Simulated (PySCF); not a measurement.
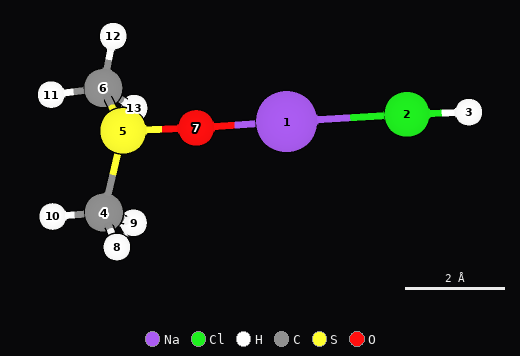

Figure 1. The starting structure (ball-and-stick view, seen at a tilt; atoms are numbered from 1 in the order of the input). Sticks mark near contacts.

# Geometry relaxation, with input and output: C2H7ClNaOS (charge +1)

C2H7ClNaOS, charge +1, computed with PBE0-D3(BJ)/def2-SVPD geometry optimisation, gas phase (PySCF 2.14.0).

Input file
```
{"job": {"xc": "PBE0", "basis": "def2-SVPD", "d3": "d3bj", "grid": 2, "kind": "geom", "shake": 0.01}, "charge": 1, "multiplicity": 1, "parts": [{"atoms": "0-0", "charge": 1, "multiplicity": 1}, {"atoms": "1-2", "charge": 0, "multiplicity": 1}, {"atoms": "3-12", "charge": 0, "multiplicity": 1}]}
Na     0.456698     0.294600    -0.529374
Cl    -1.058073     1.246710    -2.242642
H     -1.834489     1.708156    -3.140284
C      2.222546    -2.722864     1.878337
S      2.621502    -0.972895     1.686298
C      2.012040    -0.428654     3.326223
O      1.605561    -0.435818     0.737350
H      2.434606    -3.225787     0.943993
H      1.129060    -2.813484     2.124586
H      2.784564    -3.154288     2.688728
H      2.601682    -0.913723     4.107641
H      2.139413     0.644794     3.404761
H      0.940222    -0.690604     3.421484
```

The first line tells a small driver script what to run in PySCF; the rest is the geometry in Å.

Command:
```bash
OMP_NUM_THREADS=1 python <driver script> task.json out
```

Log
```
step   0  E = -1175.15446357  max force = 0.047450
step   1  E = -1175.16785729  max force = 0.003193
step   2  E = -1175.16989164  max force = 0.004793
step   3  E = -1175.17104460  max force = 0.004238
step   4  E = -1175.17216550  max force = 0.003748
step   5  E = -1175.17278423  max force = 0.003009
step   6  E = -1175.17418942  max force = 0.002487
step   7  E = -1175.17674882  max force = 0.006145
step   8  E = -1175.17717427  max force = 0.002392
step   9  E = -1175.17732203  max force = 0.001183
step  10  E = -1175.17742919  max force = 0.000440
step  11  E = -1175.17743877  max force = 0.000206
optimisation converged
```

Trajectory as extended XYZ (Å, eV, eV/Å), 12 frames, from step=0 to step=11
```
13
Properties=species:S:1:pos:R:3:forces:R:3 step=0 energy=-31977.58174
Na    0.4567    0.2946   -0.5294   -1.0402   0.6923  -1.1932
Cl   -1.0581    1.2467   -2.2426   -0.0334   0.0290   0.0126
H    -1.8345    1.7082   -3.1403   -0.3939   0.2270  -0.4609
C     2.2226   -2.7229    1.8783   -1.5050   0.4814   0.0721
S     2.6215   -0.9729    1.6863    1.3463  -0.8180   2.4400
C     2.0120   -0.4286    3.3262   -0.1366  -0.5165  -0.3963
O     1.6056   -0.4358    0.7373   -0.2814  -0.0648  -0.2015
H     2.4346   -3.2258    0.9440    0.1835  -0.2298  -0.4310
H     1.1291   -2.8135    2.1246    0.7299   0.1143  -0.2610
H     2.7846   -3.1543    2.6887    0.6008  -0.2315   0.5034
H     2.6017   -0.9137    4.1076    0.1120  -0.1339   0.1227
H     2.1394    0.6448    3.4048    0.1097   0.4646  -0.0981
H     0.9402   -0.6906    3.4215    0.3083  -0.0143  -0.1088
13
Properties=species:S:1:pos:R:3:forces:R:3 step=1 energy=-31977.94620
Na    0.4720    0.3132   -0.5673    0.0592   0.0085  -0.0212
Cl   -1.1219    1.2875   -2.3022   -0.1620   0.0958  -0.1110
H    -1.9017    1.7454   -3.2169   -0.1193   0.0660  -0.1622
C     2.2695   -2.7784    1.9528   -0.0914   0.0403   0.1185
S     2.7196   -1.0433    1.8343   -0.1333  -0.0177   0.1642
C     2.0802   -0.4694    3.4176    0.0492  -0.0834  -0.0315
O     1.7102   -0.4792    0.8225    0.1429  -0.0329   0.0354
H     2.5233   -3.2546    0.9987    0.0792   0.0066   0.0071
H     1.1904   -2.8504    2.1395   -0.0455   0.0282  -0.0166
H     2.8228   -3.2417    2.7775    0.1267  -0.0641   0.0068
H     2.6336   -0.9565    4.2301    0.0219  -0.0191   0.0465
H     2.2393    0.6148    3.4626    0.0305  -0.0025  -0.0349
H     1.0074   -0.7028    3.4707    0.0420  -0.0257  -0.0012
13
Properties=species:S:1:pos:R:3:forces:R:3 step=2 energy=-31978.00156
Na    0.6087    0.2916   -0.5519   -0.1211   0.1295  -0.2465
Cl   -1.1898    1.3277   -2.3468    0.0368  -0.0299   0.1402
H    -1.9496    1.7718   -3.2848   -0.0912   0.0574  -0.1731
C     2.3104   -2.8148    2.0180   -0.0662   0.0065   0.0728
S     2.7774   -1.0863    1.9133    0.0488  -0.0470   0.0635
C     2.1266   -0.5052    3.4813   -0.0018  -0.0177  -0.0133
O     1.7999   -0.5116    0.8773    0.0681  -0.0119   0.0571
H     2.5776   -3.2752    1.0591    0.0305  -0.0199   0.0207
H     1.2262   -2.8778    2.1877    0.0269  -0.0083   0.0007
H     2.8634   -3.2930    2.8365    0.0412  -0.0324  -0.0013
H     2.6717   -0.9854    4.3042    0.0126  -0.0075   0.0244
H     2.2901    0.5794    3.5094    0.0070  -0.0100   0.0194
H     1.0536   -0.7361    3.5227    0.0084  -0.0087   0.0353
13
Properties=species:S:1:pos:R:3:forces:R:3 step=3 energy=-31978.03293
Na    0.7346    0.3200   -0.6442    0.0048   0.0403  -0.1029
Cl   -1.2501    1.3584   -2.3508   -0.0922   0.0327   0.0453
H    -1.9635    1.7818   -3.3424    0.0709  -0.0219  -0.0409
C     2.3335   -2.8397    2.0694   -0.0537   0.0100  -0.0437
S     2.7879   -1.1082    1.9485    0.2179  -0.0059  -0.0398
C     2.1518   -0.5322    3.5230   -0.0766   0.0471  -0.0406
O     1.8354   -0.5242    0.8894   -0.0492  -0.0592   0.1439
H     2.6048   -3.3006    1.1116   -0.0135  -0.0302   0.0147
H     1.2516   -2.9152    2.2461    0.0228  -0.0389   0.0145
H     2.9072   -3.3114    2.8796   -0.0155   0.0364   0.0014
H     2.7141   -1.0083    4.3382    0.0118  -0.0115  -0.0288
H     2.3105    0.5530    3.5488   -0.0109  -0.0045   0.0358
H     1.0820   -0.7712    3.5857   -0.0166   0.0056   0.0409
13
Properties=species:S:1:pos:R:3:forces:R:3 step=4 energy=-31978.06344
Na    0.9835    0.3294   -0.7935    0.0396  -0.0380   0.0535
Cl   -1.3962    1.4225   -2.3258   -0.1432   0.0481   0.0183
H    -1.9333    1.7813   -3.4519    0.1927  -0.0795   0.0803
C     2.3662   -2.8720    2.1427    0.0708  -0.0217  -0.1247
S     2.8187   -1.1400    1.9967    0.1054   0.0236  -0.1161
C     2.1823   -0.5678    3.5738   -0.0472   0.0723  -0.0028
O     1.8870   -0.5548    0.9152   -0.1037  -0.0397   0.0867
H     2.6350   -3.3490    1.1917   -0.0402  -0.0092   0.0001
H     1.2900   -2.9660    2.3384    0.0063  -0.0058   0.0213
H     2.9684   -3.3225    2.9453   -0.0640   0.0401   0.0221
H     2.7739   -1.0397    4.3715   -0.0024   0.0037  -0.0241
H     2.3267    0.5189    3.6076   -0.0090   0.0034   0.0116
H     1.1192   -0.8248    3.6719   -0.0052   0.0027  -0.0261
13
Properties=species:S:1:pos:R:3:forces:R:3 step=5 energy=-31978.08027
Na    1.1155    0.3199   -0.8826   -0.0034  -0.0642   0.1548
Cl   -1.5407    1.4773   -2.2789   -0.0350   0.0158  -0.0307
H    -1.8423    1.7540   -3.5117    0.1533  -0.0731   0.1497
C     2.3855   -2.8865    2.1676    0.1039  -0.0261  -0.1031
S     2.8278   -1.1525    1.9992    0.0200   0.0515  -0.1266
C     2.1955   -0.5765    3.5784    0.0082   0.0345   0.0274
O     1.8884   -0.5775    0.9174   -0.0972  -0.0207  -0.0016
H     2.6458   -3.3804    1.2230   -0.0368   0.0151  -0.0113
H     1.3142   -2.9889    2.3825   -0.0141   0.0105   0.0105
H     3.0024   -3.3180    2.9697   -0.0653   0.0300   0.0207
H     2.8055   -1.0409    4.3673   -0.0189   0.0152  -0.0163
H     2.3268    0.5116    3.6145   -0.0052   0.0067  -0.0213
H     1.1382   -0.8489    3.6953   -0.0097   0.0047  -0.0523
13
Properties=species:S:1:pos:R:3:forces:R:3 step=6 energy=-31978.11851
Na    1.0052    0.3189   -0.8606   -0.0291  -0.0346   0.0946
Cl   -1.5777    1.4839   -2.2301    0.0193  -0.0200   0.0859
H    -1.7493    1.7181   -3.4918    0.1050  -0.0413   0.0308
C     2.3762   -2.8730    2.1295    0.0642  -0.0122   0.0021
S     2.8085   -1.1373    1.9498   -0.1262   0.0519  -0.0367
C     2.1803   -0.5537    3.5297    0.0829  -0.0388   0.0518
O     1.8278   -0.5801    0.8984   -0.0615   0.0254  -0.1279
H     2.6268   -3.3786    1.1891   -0.0003   0.0263  -0.0146
H     1.3064   -2.9715    2.3537   -0.0250   0.0239  -0.0125
H     2.9874   -3.2942    2.9402   -0.0101  -0.0062   0.0042
H     2.7887   -1.0133    4.3220   -0.0210   0.0176   0.0112
H     2.3064    0.5349    3.5623    0.0041   0.0052  -0.0418
H     1.1234   -0.8301    3.6405   -0.0024   0.0026  -0.0472
13
Properties=species:S:1:pos:R:3:forces:R:3 step=7 energy=-31978.18815
Na    0.4896    0.3070   -0.7581   -0.0955   0.0804  -0.1466
Cl   -1.6489    1.4854   -2.0757   -0.0623  -0.0040   0.3160
H    -1.3913    1.5672   -3.3315    0.0804   0.0106  -0.3033
C     2.3058   -2.7938    1.9485   -0.1309   0.0330   0.2379
S     2.6609   -1.0466    1.7244   -0.1445  -0.0564   0.1974
C     2.1009   -0.4568    3.3297    0.1030  -0.0970   0.0135
O     1.5415   -0.5662    0.7863    0.0360   0.0509  -0.1919
H     2.5381   -3.3198    1.0166    0.0735   0.0041  -0.0170
H     1.2401   -2.8966    2.1979   -0.0020   0.0129  -0.0734
H     2.9109   -3.1770    2.7802    0.1307  -0.0598  -0.0637
H     2.7129   -0.8989    4.1273    0.0119  -0.0049  -0.0013
H     2.2141    0.6334    3.3382    0.0010   0.0134  -0.0205
H     1.0453   -0.7412    3.4324   -0.0012   0.0170   0.0528
13
Properties=species:S:1:pos:R:3:forces:R:3 step=8 energy=-31978.19973
Na    0.5639    0.3118   -0.8137   -0.0974   0.0596  -0.0704
Cl   -1.6767    1.5062   -2.0918    0.0609  -0.0362   0.1230
H    -1.3996    1.5724   -3.3510    0.0150   0.0072  -0.0954
C     2.3112   -2.8107    1.9764   -0.0937   0.0338   0.1211
S     2.6565   -1.0617    1.7510   -0.0261  -0.0092   0.0858
C     2.1109   -0.4705    3.3597    0.0163  -0.0513  -0.0311
O     1.5582   -0.5741    0.7883    0.0169   0.0112  -0.0695
H     2.5531   -3.3272    1.0407    0.0336   0.0036  -0.0113
H     1.2469   -2.9291    2.2232    0.0015  -0.0039  -0.0340
H     2.9350   -3.1930    2.7956    0.0621  -0.0202  -0.0390
H     2.7395   -0.9125    4.1444    0.0139  -0.0068  -0.0050
H     2.2260    0.6199    3.3649   -0.0009   0.0029  -0.0110
H     1.0574   -0.7522    3.4889   -0.0020   0.0093   0.0368
13
Properties=species:S:1:pos:R:3:forces:R:3 step=9 energy=-31978.20375
Na    0.5336    0.3352   -0.8115    0.0189  -0.0077  -0.0079
Cl   -1.6197    1.4875   -2.0866   -0.0386   0.0406  -0.0534
H    -1.4375    1.5900   -3.3658    0.0298  -0.0233   0.0608
C     2.2946   -2.8121    1.9796   -0.0255   0.0171  -0.0316
S     2.6327   -1.0615    1.7596    0.0363   0.0250  -0.0115
C     2.1032   -0.4754    3.3732   -0.0482   0.0157  -0.0436
O     1.5501   -0.5632    0.7820    0.0213  -0.0391   0.0546
H     2.5478   -3.3127    1.0371   -0.0125  -0.0059  -0.0007
H     1.2314   -2.9474    2.2197    0.0067  -0.0126   0.0132
H     2.9370   -3.1983    2.7833   -0.0094   0.0116  -0.0032
H     2.7472   -0.9232    4.1419    0.0137  -0.0018   0.0054
H     2.2245    0.6148    3.3782    0.0000  -0.0092   0.0093
H     1.0510   -0.7494    3.5292    0.0076  -0.0104   0.0086
13
Properties=species:S:1:pos:R:3:forces:R:3 step=10 energy=-31978.20667
Na    0.5050    0.3299   -0.8210   -0.0005  -0.0008   0.0057
Cl   -1.6527    1.5052   -2.0793    0.0117   0.0108  -0.0226
H    -1.3826    1.5657   -3.3442   -0.0030  -0.0015   0.0136
C     2.2876   -2.8058    1.9659   -0.0070   0.0038  -0.0148
S     2.6194   -1.0551    1.7387   -0.0064  -0.0053   0.0068
C     2.0962   -0.4712    3.3547   -0.0212   0.0148  -0.0200
O     1.5230   -0.5675    0.7718    0.0188  -0.0089   0.0156
H     2.5353   -3.3104    1.0242   -0.0074  -0.0054  -0.0012
H     1.2267   -2.9434    2.2148    0.0048  -0.0012   0.0063
H     2.9349   -3.1861    2.7683    0.0006  -0.0010  -0.0055
H     2.7473   -0.9143    4.1206    0.0079   0.0027  -0.0003
H     2.2107    0.6195    3.3592   -0.0029  -0.0009   0.0091
H     1.0469   -0.7527    3.5163    0.0046  -0.0073   0.0073
13
Properties=species:S:1:pos:R:3:forces:R:3 step=11 energy=-31978.20693
Na    0.5074    0.3310   -0.8182   -0.0015  -0.0008   0.0060
Cl   -1.6497    1.5094   -2.0816    0.0106   0.0093  -0.0060
H    -1.3835    1.5664   -3.3470    0.0015  -0.0016   0.0000
C     2.2855   -2.8085    1.9664   -0.0022   0.0031  -0.0039
S     2.6186   -1.0577    1.7426   -0.0024  -0.0027   0.0028
C     2.0947   -0.4739    3.3584   -0.0101  -0.0012  -0.0062
O     1.5234   -0.5688    0.7755    0.0067   0.0001   0.0002
H     2.5286   -3.3119    1.0229   -0.0059   0.0023  -0.0019
H     1.2256   -2.9456    2.2195   -0.0003  -0.0014   0.0061
H     2.9356   -3.1915    2.7652    0.0010  -0.0025  -0.0019
H     2.7492   -0.9143    4.1231    0.0039   0.0024   0.0003
H     2.2055    0.6172    3.3635   -0.0024  -0.0010  -0.0003
H     1.0471   -0.7596    3.5227    0.0011  -0.0060   0.0049
```

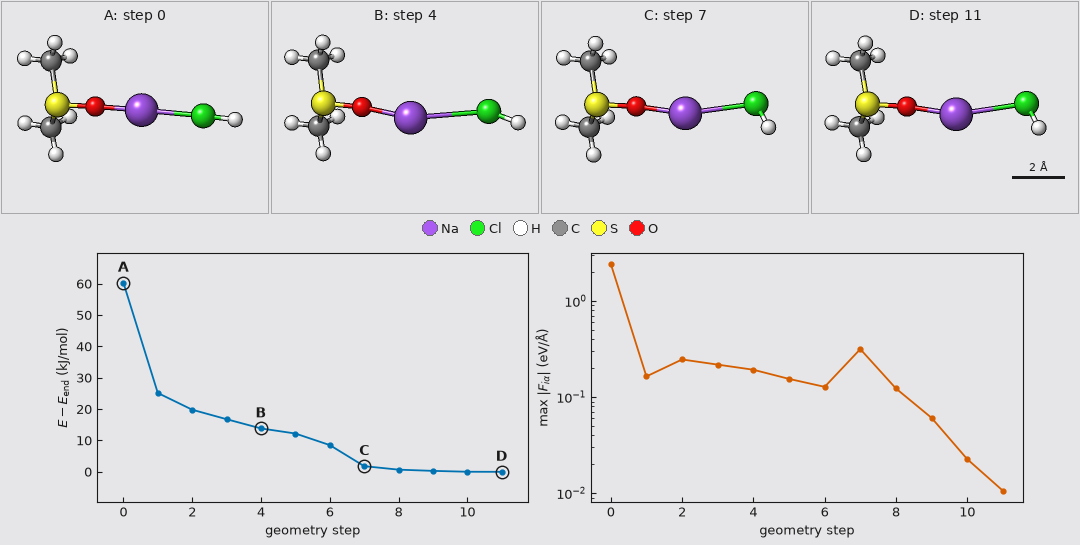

Figure 2. Frames of the relaxation (ball-and-stick view, seen at a tilt) above the curves, on which the letters mark them (steps are counted from 0).

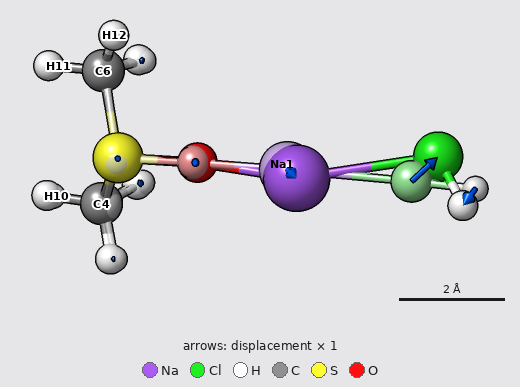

Figure 3. Start (faint) and end (solid) with the displacements as blue arrows, at true length (ball-and-stick view, seen at a tilt). The two geometries are laid on each other by the best rigid fit. Over 11 geometry steps the energy falls by 60.3 kJ/mol. The largest force component goes from 2.4 to 0.011 eV/Å. The atom that moves furthest after the best rigid fit is Cl2 (0.72 Å). Largest moves by element: Cl 0.72 Å, H 0.49 Å, Na 0.32 Å, O 0.16 Å, S 0.08 Å, C 0.08 Å. Among the contacts that change: Na1–Cl2 2.477 → 2.764 Å, Na1–O7 1.860 → 2.093 Å, S5–O7 1.490 → 1.541 Å, S5–C6 1.832 → 1.796 Å. Among the angles that change: Na1–Cl2–H3 178.5° → 107.8°, Cl2–Na1–O7 179.2° → 155.5°, Na1–O7–S5 175.2° → 163.6°. (Atoms are counted from 1 in the order of the input.)

Results in brief

| quantity | value |
| --- | --- |
| outcome | converged |
| total energy | −1175.177439 hartree |
| point group | C1 |
| hardware | 1 CPU thread, shared host |
| wall time | 4.2 min |
| peak memory | 0.72 GiB |

Hardware: one thread of Arm Neoverse V1. The machine was shared with other jobs.
